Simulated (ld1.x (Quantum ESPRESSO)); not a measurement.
**Pseudopotential generation for Ac (part 2 of 2)**

Continued. System: actinium (Ac, Z = 89), core [Xe] 4f14 5d10 6s2, reference valence 6p6 6d1 7s2 7p0, valence charge 9. Method: TM potential, PBE, scalar-relativistic, made with ld1.x (Quantum ESPRESSO) 7.5.

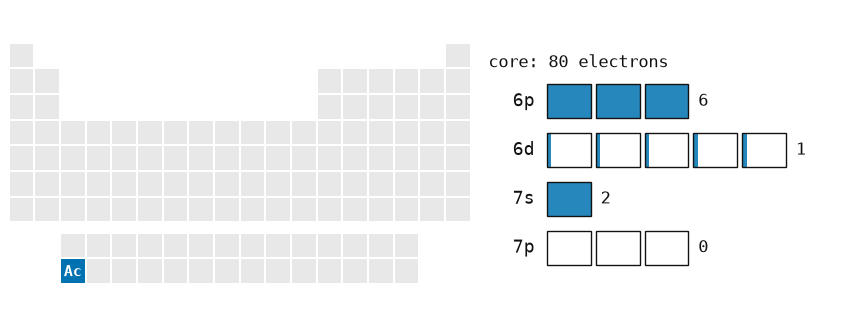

Left, the place of actinium in the periodic table; right, the valence shells of the reference configuration: a box for each of the 2l + 1 orbitals, shaded by the share of the shell that is filled, with the electron count at the right.

Output of the test run (extracts), continued:
```
     ---------------------- Testing the pseudopotential ----------------------

     Ac
     scalar relativistic calculation

     atomic number is 89.00   valence charge is  9.00
     dft =PBE   lsd =0 sic =0 latt =0  beta=0.20 tr2=1.0E-14
     mesh =1289 r(mesh) = 100.62127 xmin = -7.00 dx = 0.01250

     n l     nl             e AE (Ry)        e PS (Ry)    De AE-PS (Ry)
     2 1     6P   1( 6.00)       -1.45084       -1.45017       -0.00067
     3 2     6D   1( 1.50)       -0.14948       -0.14976        0.00028
     1 0     7S   1( 1.50)       -0.27809       -0.27875        0.00066
     3 1     7P   1( 0.00)       -0.08201       -0.08201        0.00000

     eps = 6.1E-15  iter = 19

     Etot =  -51407.699073 Ry,  -25703.849536 Ha, -699437.377742 eV
     Etotps =   -36.054998 Ry,     -18.027499 Ha,    -490.553236 eV
     dEtot_ae =       0.063142 Ry
     dEtot_ps =       0.063368 Ry,   Delta E=      -0.000226 Ry

     Ekin =      10.667657 Ry,       5.333828 Ha,     145.140865 eV
     Encl =     -77.206107 Ry,     -38.603054 Ha,   -1050.442602 eV
     Ehrt =      28.322453 Ry,      14.161226 Ha,     385.346600 eV
     Ecxc =      -5.481534 Ry,      -2.740767 Ha,     -74.580068 eV
     Epseu=       7.642534 Ry,       3.821267 Ha,     103.981968 eV

     ---------------------- End of pseudopotential test ----------------------

     ---------------------- Testing the pseudopotential ----------------------

     Ac
     scalar relativistic calculation

     atomic number is 89.00   valence charge is  9.00
     dft =PBE   lsd =0 sic =0 latt =0  beta=0.20 tr2=1.0E-14
     mesh =1289 r(mesh) = 100.62127 xmin = -7.00 dx = 0.01250

     n l     nl             e AE (Ry)        e PS (Ry)    De AE-PS (Ry)
     2 1     6P   1( 6.00)       -1.57304       -2.15373        0.58068  !
     3 2     6D   1( 1.00)       -0.23470       -0.77550        0.54080  !
     1 0     7S   1( 1.00)       -0.34470       -0.42377        0.07906  !
     3 1     7P   1( 1.00)       -0.13029       -0.00000       -0.13029  !

     eps = 8.3E-15  iter = 40

     Etot =  -51407.553484 Ry,  -25703.776742 Ha, -699435.396902 eV
     Etotps =   -35.304032 Ry,     -17.652016 Ha,    -480.335826 eV
     dEtot_ae =       0.208731 Ry
     dEtot_ps =       0.814334 Ry,   Delta E=      -0.605603 Ry

     Ekin =      10.674939 Ry,       5.337469 Ha,     145.239943 eV
     Encl =     -71.368946 Ry,     -35.684473 Ha,    -971.023979 eV
     Ehrt =      22.641962 Ry,      11.320981 Ha,     308.059592 eV
     Ecxc =      -4.994690 Ry,      -2.497345 Ha,     -67.956219 eV
     Epseu=       7.742703 Ry,       3.871351 Ha,     105.344837 eV

     ---------------------- End of pseudopotential test ----------------------

     ---------------------- Testing the pseudopotential ----------------------

     Ac
     scalar relativistic calculation

     atomic number is 89.00   valence charge is  9.00
     dft =PBE   lsd =0 sic =0 latt =0  beta=0.20 tr2=1.0E-14
     mesh =1289 r(mesh) = 100.62127 xmin = -7.00 dx = 0.01250

     n l     nl             e AE (Ry)        e PS (Ry)    De AE-PS (Ry)
     2 1     6P   1( 6.00)       -1.98611       -3.02103        1.03491  !
     3 2     6D   1( 0.00)       -0.60395       -0.60395        0.00000
     1 0     7S   1( 2.00)       -0.68132       -0.68132        0.00000
     3 1     7P   1( 0.00)       -0.40755       -0.12227       -0.28529  !

     eps = 2.6E-15  iter = 26

     Etot =  -51407.385672 Ry,  -25703.692836 Ha, -699433.113714 eV
     Etotps =   -34.944197 Ry,     -17.472098 Ha,    -475.440019 eV
     dEtot_ae =       0.376542 Ry
     dEtot_ps =       1.174169 Ry,   Delta E=      -0.797627 Ry

     Ekin =       8.148731 Ry,       4.074366 Ha,     110.869136 eV
     Encl =     -62.786931 Ry,     -31.393465 Ha,    -854.259713 eV
     Ehrt =      16.718500 Ry,       8.359250 Ha,     227.466774 eV
     Ecxc =      -4.337859 Ry,      -2.168930 Ha,     -59.019584 eV
     Epseu=       7.313363 Ry,       3.656681 Ha,      99.503368 eV

     ---------------------- End of pseudopotential test ----------------------

     ---------------------- Testing the pseudopotential ----------------------

     Ac
     scalar relativistic calculation

     atomic number is 89.00   valence charge is  9.00
     dft =PBE   lsd =0 sic =0 latt =0  beta=0.20 tr2=1.0E-14
     mesh =1289 r(mesh) = 100.62127 xmin = -7.00 dx = 0.01250

     n l     nl             e AE (Ry)        e PS (Ry)    De AE-PS (Ry)
     2 1     6P   1( 6.00)       -1.42566       -1.42362       -0.00204
     3 2     6D   1( 2.00)       -0.13536       -0.13561        0.00026
     1 0     7S   1( 1.00)       -0.26757       -0.26873        0.00117
     3 1     7P   1( 0.00)       -0.07790       -0.07790        0.00000

     eps = 9.7E-15  iter = 29

     Etot =  -51407.633965 Ry,  -25703.816983 Ha, -699436.491911 eV
     Etotps =   -35.989448 Ry,     -17.994724 Ha,    -489.661386 eV
     dEtot_ae =       0.128249 Ry
     dEtot_ps =       0.128918 Ry,   Delta E=      -0.000669 Ry

     Ekin =      10.975694 Ry,       5.487847 Ha,     149.331925 eV
     Encl =     -77.489089 Ry,     -38.744544 Ha,   -1054.292759 eV
     Ehrt =      28.530895 Ry,      14.265447 Ha,     388.182599 eV
     Ecxc =      -5.523253 Ry,      -2.761626 Ha,     -75.147681 eV
     Epseu=       7.516304 Ry,       3.758152 Ha,     102.264530 eV

     ---------------------- End of pseudopotential test ----------------------
```

Key numbers:

- outcome: generated, with a ghost state; ld1.x warns of wrong node counts
- cutoffs needed: 35 Ry and 50 Ry (the cutoffs, on a coarse ladder, from which the occupation-weighted sum of valence levels, in a spherical-Bessel basis at the reference potential, stays within 10 and 1 mRy of its value at 400 Ry); ghost states and empty shells don't enter this sum
- ghost test: ghost state below the valence levels: s at -100.8 eV (spherical-Bessel basis up to 400 Ry, 20 bohr box)
- configuration tests: 3 of 7 tests not solved
- largest excitation error among the tests solved: +75 meV (all-electron minus pseudo) for 6p6 6d0 7s0 7p0
- clearest signs, in the scattering phases, of states that the all-electron atom lacks: s near 0.0 Ry
- range over which the phases arctan(r u′/u) at the test radius agree within 0.05 rad (a looser test near the poles than one of phase shifts): s: not judged, since its reference level lies on a steep step; p: up to about 0.1 Ry; d: up to about 1.2 Ry; f: up to about 0.7 Ry
- hardware: 1 CPU thread, shared host
- wall time: 5.2 s

Notes:

The potential has a bound ghost state, so it can't be used as it stands. The scattering phases part by more than π/2 and stay apart in d from about 4.0 Ry: a level there is either far displaced or one that only the pseudo-atom has. ld1.x warns that it found 0 nodes in place of 1 for the p state with pseudo n = 3. It picks states by counting nodes, so it can end on another state than the one meant.
